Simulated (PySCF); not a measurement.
**Si2H6S: one change and its effect**

System: Si2H6S, SMILES [SiH3]S[SiH3].
Method of run 1: TDDFT HF/def2-SVPD, vertical, gas phase, core orbitals frozen in the response (PySCF 2.14.0).

The geometry comes from this level: PBE0-D3(BJ)/def2-SVP. Text and figures count atoms from 1; the logs count them from 0 in places.

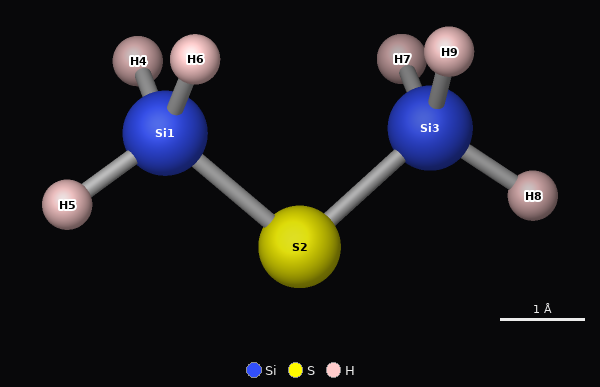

Fig. 1: The structure (ball-and-stick view, seen at a tilt; atoms are numbered from 1 in the order of the input). Bond lengths as drawn: H–Si 1.49 Å and S–Si 2.15 Å.

**Input file, run 1**
```
{"job": {"kind": "uv", "xc": "HF", "basis": "def2-SVPD", "ip": true}, "charge": 0, "multiplicity": 1}
Si     1.371337     0.570458     0.298967
S     -0.093599     0.615889    -1.273434
Si    -1.658300    -0.527344    -0.341609
H      1.796609    -0.829622     0.598232
H      2.530475     1.362049    -0.199269
H      0.830419     1.182318     1.549661
H     -1.218070    -1.930900    -0.082847
H     -2.798127    -0.518598    -1.300267
H     -2.070833     0.090491     0.954363
```

The first line tells a small driver script what to run in PySCF; the rest is the geometry in Å.

Launched with:
```bash
OMP_NUM_THREADS=1 python <driver script> task.json out
```

Hardware: 1 CPU thread, shared host.

**Output (run 1)**
```
final grid: 67832 points
cycle   1  E = -978.5830670914  dE = -2.457e-01  |g| = 3.230e-01  |ddm| = 2.796e+00
cycle   2  E = -978.6272141953  dE = -4.415e-02  |g| = 1.100e-01  |ddm| = 7.146e-01
cycle   3  E = -978.6322868370  dE = -5.073e-03  |g| = 3.455e-02  |ddm| = 2.974e-01
cycle   4  E = -978.6329441457  dE = -6.573e-04  |g| = 4.944e-03  |ddm| = 1.351e-01
cycle   5  E = -978.6329624135  dE = -1.827e-05  |g| = 1.514e-03  |ddm| = 1.972e-02
cycle   6  E = -978.6329645278  dE = -2.114e-06  |g| = 4.752e-04  |ddm| = 4.652e-03
cycle   7  E = -978.6329647317  dE = -2.039e-07  |g| = 1.096e-04  |ddm| = 1.530e-03
cycle   8  E = -978.6329647444  dE = -1.272e-08  |g| = 2.306e-05  |ddm| = 4.682e-04
cycle   9  E = -978.6329647450  dE = -5.818e-10  |g| = 3.382e-06  |ddm| = 1.157e-04
converged SCF energy = -978.6329647450

Static polarisability (au): isotropic 72.799, principal 62.718 69.555 86.123

Singlet excitations
state   eV       nm        f      main configurations
  1   7.0703    175.4   0.03628   H->L+1 0.43, H->L 0.41
  2   7.1464    173.5   0.00001   H->L+2 0.52, H->L+9 0.23, H->L+11 0.09
  3   7.6496    162.1   0.00006   H->L+3 0.73, H->L+10 0.12
  4   8.2387    150.5   0.00038   H->L+1 0.44, H->L 0.31, H->L+10 0.09
  5   8.3580    148.3   0.02366   H->L+7 0.73
  6   8.5740    144.6   0.16556   H-1->L 0.32, H-1->L+1 0.31, H->L+4 0.18
  7   8.9182    139.0   0.00188   H->L+4 0.71, H-1->L+1 0.12
  8   8.9796    138.1   0.00010   H->L+6 0.68
  9   9.0118    137.6   0.02472   H->L+5 0.71, H->L+3 0.10
 10   9.0810    136.5   0.03997   H-1->L+2 0.34, H-2->L 0.15, H-1->L+9 0.09

Triplet excitations (Tamm-Dancoff, eV): 6.4961 6.6892 7.2908 7.3357
Vertical ionisation energy (delta-SCF) = 8.6974 eV
```

For run 2 the input was changed thus:
```diff
-"xc": "HF"
+"xc": "PBE0"
```

What does this change do to the results?

The total energies belong to different methods, so their difference says nothing on which is more stable or more accurate. The HOMO goes from −10.23 to −7.51 eV. The LUMO goes from 2.28 to −0.41 eV. The dipole moment goes from 1.16 to 1.01 D. The lowest excitation goes from 7.07 to 5.78 eV. The strongest computed line goes from 8.57 to 7.31 eV (the strongest in each run, whichever transition that is). The method changes from HF to PBE0. The SCF takes 10 iterations against 9.

**Output (run 2)**
```
coarse grid: 8592 points
cycle   1  E = -980.0075189552  dE = -1.500e-01  |g| = 2.107e-01  |ddm| = 3.071e+00
cycle   2  E = -980.0045745430  dE =  2.944e-03  |g| = 2.244e-01  |ddm| = 7.892e-01
cycle   3  E = -980.0214143622  dE = -1.684e-02  |g| = 2.442e-02  |ddm| = 4.240e-01
cycle   4  E = -980.0216362183  dE = -2.219e-04  |g| = 4.894e-03  |ddm| = 6.991e-02
cycle   5  E = -980.0216458225  dE = -9.604e-06  |g| = 6.492e-04  |ddm| = 1.206e-02
final grid: 67832 points
cycle   6  E = -980.1281427245  dE = -6.178e-06  |g| = 3.409e-03  |ddm| = 2.964e-02
cycle   7  E = -980.1281412637  dE =  1.461e-06  |g| = 3.884e-03  |ddm| = 1.301e-02
cycle   8  E = -980.1281461975  dE = -4.934e-06  |g| = 2.174e-04  |ddm| = 7.279e-03
cycle   9  E = -980.1281462180  dE = -2.051e-08  |g| = 3.611e-05  |ddm| = 4.341e-04
cycle  10  E = -980.1281462185  dE = -4.750e-10  |g| = 1.244e-05  |ddm| = 8.094e-05
converged SCF energy = -980.1281462185

Static polarisability (au): isotropic 78.300, principal 66.264 73.943 94.694

Singlet excitations
state   eV       nm        f      main configurations
  1   5.7783    214.6   0.01690   H->L 0.99
  2   6.2155    199.5   0.00001   H->L+1 0.96
  3   6.2655    197.9   0.00002   H->L+2 0.97
  4   6.8920    179.9   0.00275   H->L+3 0.98
  5   7.0670    175.4   0.03468   H->L+4 0.90
  6   7.3060    169.7   0.05952   H-1->L 0.92
  7   7.5937    163.3   0.00003   H->L+5 0.94
  8   7.7353    160.3   0.00250   H->L+6 0.89
  9   7.7779    159.4   0.00131   H-2->L 0.74, H-1->L+1 0.20
 10   7.8494    158.0   0.00530   H-1->L+2 0.94

Triplet excitations (Tamm-Dancoff, eV): 5.4006 5.8653 6.1029 6.5379
Vertical ionisation energy (delta-SCF) = 9.5318 eV
```

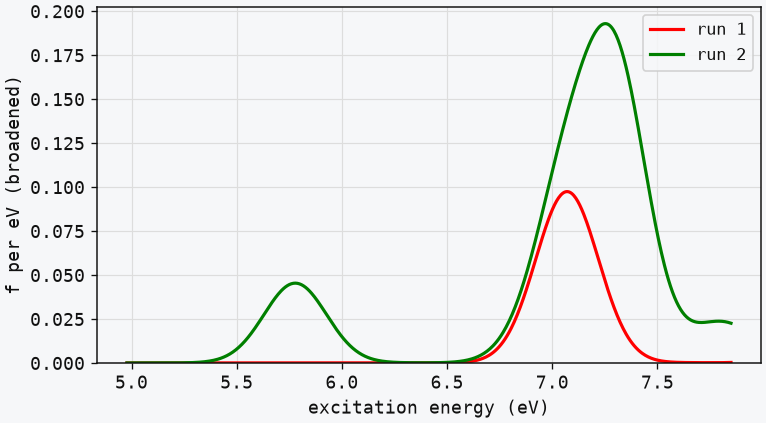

Fig. 2: Absorption of the two runs from their computed states, each broadened by a Gaussian of 0.35 eV full width; the range ends where the shorter list of states ends.

**The two runs side by side**

| quantity | run 1 | run 2 |
| --- | --- | --- |
| outcome | converged | converged |
| total energy (hartree) | −978.632965 | −980.128146 |
| HOMO (eV) | −10.23 | −7.51 |
| LUMO (eV) | 2.28 | −0.41 |
| dipole moment (D) | 1.16 | 1.01 |
| lowest excitation (eV) | 7.07 | 5.78 |
| SCF iterations | 9 | 10 |
| strongest computed line (eV) | 8.57 | 7.31 |
| basis functions | 123 | 123 |
| wall time (shared host) | 3.9 s | 16 s |

Hardware used for the timed runs behind this: one thread of Arm Neoverse V1. The machines were shared with other jobs.
